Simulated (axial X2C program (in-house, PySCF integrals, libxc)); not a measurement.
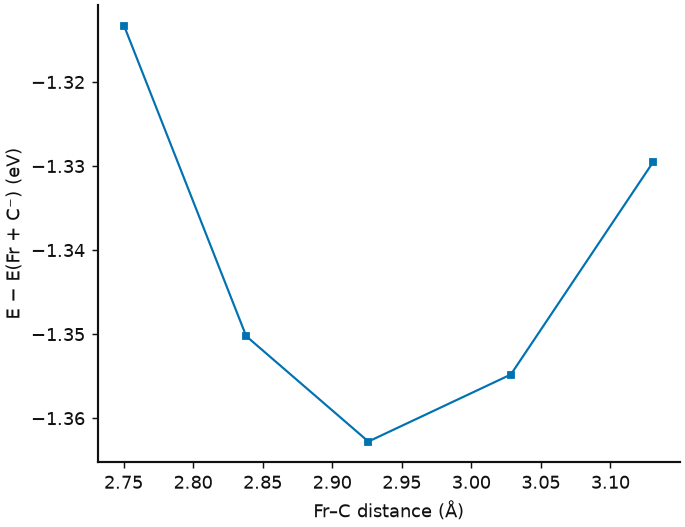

Figure 1. Energy at 5 bond lengths, for one set of occupations held fixed; the line joins the points. A polynomial of degree 3 through 5 points gives rₑ = 2.939 Å, ωₑ = 231.6 cm⁻¹ and Bₑ = 0.1714 cm⁻¹. The minimum lies 1.36 eV below Fr + C⁻, each computed as one determinant at the same level.

**Run report: FrC⁻, relativistic diatomic calculation**

FrC⁻, single determinant with M_S = 1 and |Λ| = 0. Computed at this level: TPSSh, spin-free X2C-1e, Fr dyall-acv3z, C dyall-av3z (cores contracted) (axial X2C program (in-house, PySCF integrals, libxc)).

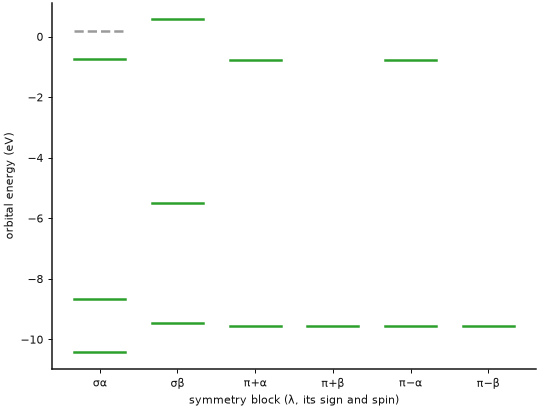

Figure 2. Orbital energies near the frontier at 2.93 Å, filled (solid) and empty (dashed); a label such as π−α means λ = −1 and α spin. The highest filled orbital (σβ; 68 % Fr s, 28 % Fr p) lies at 0.56 eV, the lowest empty one (σα; 48 % Fr s, 42 % Fr p) at 0.18 eV. A filled level above zero is held only by the finite basis .

These pictures come from the run below.

**Input**
```
{"zs": [87, 6], "q": -1, "bas": ["dyall-acv3z", "dyall-av3z"], "levels": ["PBE0", "HF", "TPSSh"], "cc": true, "r0": 2.85, "thr": -2.0, "nmax": 90, "npts": 10, "nst": 2, "ntry": 6}
```

The line is the task of a batch: nuclear charges, charge, bases, the levels to run, a first guess of the distance and further settings. This report covers TPSSh without spin-orbit coupling. The log is that of the reference distance 2.926 Å.

The run was one of a batch that the task file lists, launched with:
```bash
python <driver script> task.json out
```

**The program's output**
```
spin-free X2C-1e  TPSSh
basis functions 248  fitting functions 1266  grid points 5087
iter        total energy     max residual
   1     -24302.545159419     2.00e-01
   2     -24302.546672104     8.03e-03
   3     -24302.546811898     7.30e-03
   4     -24302.547011061     7.22e-04
   5     -24302.547023874     6.33e-04
   6     -24302.547055824     1.93e-04
   7     -24302.547057929     4.07e-05
   8     -24302.547058267     1.83e-05
   9     -24302.547058340     7.64e-06
  10     -24302.547058356     1.04e-05
  11     -24302.547058368     4.66e-06
  12     -24302.547058370     1.29e-06
  13     -24302.547058370     1.69e-07
converged
one-electron -33305.09131204  Coulomb 9351.48117538  exact exchange -43.73685762  xc functional -399.60556788  nuclear repulsion 94.40550379
```

**The points of the curve**

```csv
R (Å),E (hartree),"dipole (D; origin at the first atom, positive when the second is positive)",highest filled (eV),lowest empty (eV)
2.750,−24302.545240,3.22,0.59,0.04
2.838,−24302.546597,2.32,0.58,0.11
2.926,−24302.547058,1.45,0.56,0.18
3.028,−24302.546765,0.48,0.55,0.25
3.131,−24302.545835,−0.45,0.52,0.32
```

**Results in brief**

```tsv
quantity	value
outcome	converged; a filled level lies above zero
bond length rₑ	2.939 Å
ωₑ	231.6 cm⁻¹
energy at the minimum	−24302.54707 hartree
depth below the fragments	1.36 eV
largest ⟨S²⟩ along the curve	2.93
hardware	1 CPU thread, shared host
wall time	19 s
```

**Remarks**

The highest filled level (TPSSh, up to 0.59 eV) lies above zero. That is common for anions, where the functional's self-interaction leaves the outer electrons unbound; only the finite basis holds them, so such levels depend on it. ⟨S²⟩ reaches 2.93 where a pure state of this multiplicity has 2.00, so the determinant is spin-contaminated. Limits: 5 of the 10 points asked for were kept; at every distance an empty level lies below a filled one, since the occupations are held fixed.
